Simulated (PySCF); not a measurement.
Run report: C$_{3}$HF$_{5}$O$_{2}$, NMR shielding calculation

System: C$_{3}$HF$_{5}$O$_{2}$ (pentafluoropropionic acid), SMILES O=C(O)C(F)(F)C(F)(F)F.
Method: GIAO BLYP/pcSseg-0 NMR shielding, non-relativistic, IEF-PCM cyclohexane (PySCF 2.14.0).

The geometry comes from this level: GFN2-xTB. It belongs to a series of runs on one base structure; here: solvent cyclohexane; BLYP/pcSseg-0; conv 1e-11. Figures and captions count atoms from 1; the log counts them from 0 in places.

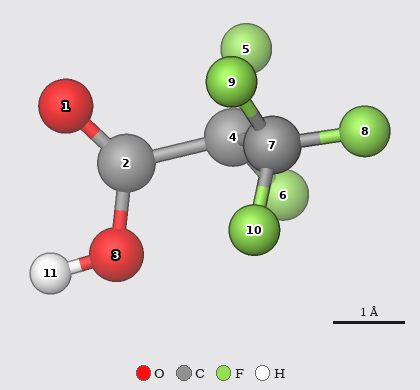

*The input geometry (ball-and-stick view, seen at a tilt; atoms are numbered from 1 in the order of the input).*

Bond lengths as drawn: C–C 1.56 Å, C–F 1.33 to 1.35 Å, C–O 1.19 to 1.31 Å and H–O 0.97 Å.

The input:
```
{"job": {"kind": "nmr", "xc": "BLYP", "basis": "pcSseg-0", "solvent": "cyclohexane", "pop": true, "scf": {"conv": 1e-11}}, "charge": 0, "multiplicity": 1}
O      1.803126    -0.789371     0.856333
C      1.185328    -0.304651    -0.036611
O      1.619124     0.555972    -0.931179
C     -0.326290    -0.599532    -0.279636
F     -0.642573    -1.830624     0.161396
F     -0.631868    -0.554284    -1.591150
C     -1.198647     0.443654     0.475021
F     -2.489083     0.299564     0.207369
F     -1.031404     0.328719     1.789802
F     -0.842977     1.683446     0.131740
H      2.560688     0.769777    -0.809049
```

The first line tells a small driver script what to run in PySCF; the rest is the geometry in Å.

Launch command:
```bash
OMP_NUM_THREADS=1 python <driver script> task.json out
```

Log:
```
final grid: 119432 points
cycle   1  E = -762.2976436344  dE =  2.046e+00  |g| = 1.517e+00  |ddm| = 3.845e+00
cycle   2  E = -759.9266520716  dE =  2.371e+00  |g| = 3.929e+00  |ddm| = 5.988e+00
cycle   3  E = -762.6395309011  dE = -2.713e+00  |g| = 7.143e-01  |ddm| = 4.846e+00
cycle   4  E = -762.7129628791  dE = -7.343e-02  |g| = 3.594e-01  |ddm| = 8.531e-01
cycle   5  E = -762.7357204480  dE = -2.276e-02  |g| = 6.791e-02  |ddm| = 3.111e-01
cycle   6  E = -762.7366019852  dE = -8.815e-04  |g| = 2.845e-02  |ddm| = 7.970e-02
cycle   7  E = -762.7367452583  dE = -1.433e-04  |g| = 6.270e-03  |ddm| = 2.269e-02
cycle   8  E = -762.7367518225  dE = -6.564e-06  |g| = 2.159e-03  |ddm| = 8.079e-03
cycle   9  E = -762.7367527413  dE = -9.188e-07  |g| = 6.203e-04  |ddm| = 2.424e-03
cycle  10  E = -762.7367527995  dE = -5.820e-08  |g| = 2.193e-04  |ddm| = 6.203e-04
cycle  11  E = -762.7367528076  dE = -8.113e-09  |g| = 4.180e-05  |ddm| = 2.535e-04
cycle  12  E = -762.7367528079  dE = -2.206e-10  |g| = 2.961e-05  |ddm| = 6.247e-05
cycle  13  E = -762.7367528080  dE = -1.662e-10  |g| = 5.137e-06  |ddm| = 2.627e-05
cycle  14  E = -762.7367528080  dE =  2.274e-12  |g| = 1.378e-06  |ddm| = 5.406e-06
converged SCF energy = -762.7367528080

GIAO shielding tensors (ppm)
atom      isotropic    diamagn.    paramagn.     s11        s22        s33       span
  0 O     -128.248     397.491    -525.739   -382.963   -294.274    292.493    675.456
  1 C       14.645     245.981    -231.337    -91.259     65.277     69.917    161.175
  2 O      113.233     395.022    -281.789    -55.498    187.523    207.673    263.171
  3 C       48.478     247.575    -199.097     25.287     53.169     66.977     41.691
  4 F      300.721     469.718    -168.997    208.560    327.867    365.735    157.175
  5 F      294.921     470.382    -175.461    196.914    325.461    362.387    165.473
  6 C       36.038     242.894    -206.856     20.157     42.595     45.361     25.204
  7 F      260.462     470.521    -210.059    189.554    270.631    321.201    131.647
  8 F      242.044     476.303    -234.259    170.304    252.419    303.409    133.105
  9 F      240.634     477.652    -237.018    169.933    247.353    304.616    134.683
 10 H       26.578      28.430      -1.852     20.254     25.639     33.841     13.586
```

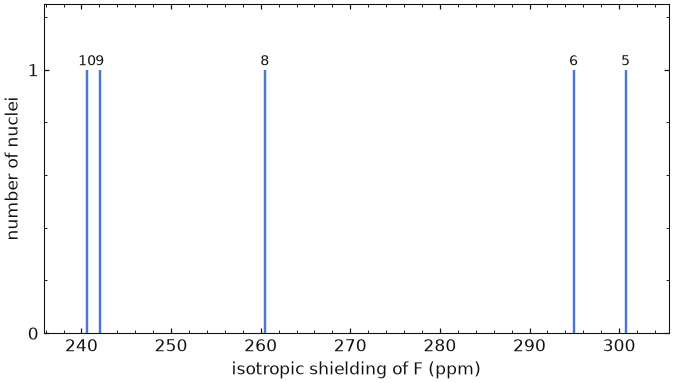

*Isotropic shieldings of the fluorine nuclei in this fixed geometry, labelled by atom number; shielding grows to the right, so chemical shift grows to the left.*

The least shielded is F10 (240.6 ppm), the most shielded F5 (300.7 ppm).

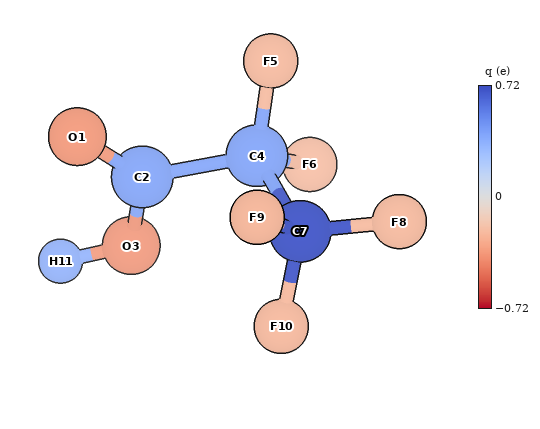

*IAO charges, as the colour of each atom (ball-and-stick view, seen at a tilt; atoms are numbered from 1 in the order of the input).*

By element: O −0.38 to −0.36, C +0.41 to +0.69, F −0.23 to −0.22 and H +0.37 e.

Summary:

- outcome: converged
- total energy: −762.736753 hartree
- HOMO: −7.15 eV
- LUMO: −1.98 eV
- dipole moment: 2.69 D
- isotropic shielding, O: −128.2 to 113.2 ppm
- isotropic shielding, C: 14.6 to 48.5 ppm
- isotropic shielding, F: 240.6 to 300.7 ppm
- isotropic shielding, H: 26.6 ppm
- hardware: 1 CPU thread, shared host
- wall time: 9.4 s
- peak memory: 0.58 GiB

Settings chosen away from the usual ones: solvent cyclohexane; BLYP/pcSseg-0; conv 1e-11.

Hardware: one thread of Arm Neoverse V1. The machine was shared with other jobs.
